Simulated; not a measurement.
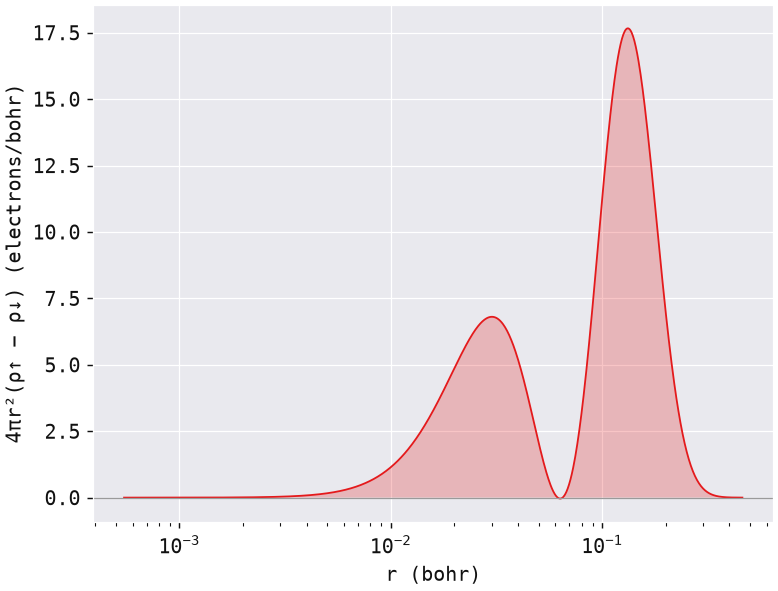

The U⁷⁶⁺ ion; electrons: [Ne] 3s2 3p4 (high spin). The calculation used the in-house radial solver at this level: scalar-relativistic Kohn-Sham, r2SCAN, spin-polarised, spherical densities, finite nucleus.

```
Z 92
configuration [Ne] 3s2 3p4 4s0 3d0 4p0
relativity scalar-relativistic
functional r2scan,r2scan
spin polarised
nucleus finite rms 5.8571 fm
c 137.035999084
```

The plot shows the radial spin density.

Question: What does the plot show?

Answer: The curve integrates to 2 unpaired electrons, held by 3p (+2). Its largest value, 17.7 electrons/bohr, lies near r = 0.13 bohr. Regions of the opposite sign are negligible.

The run behind this needed 0.12 s on one thread (processor not recorded).
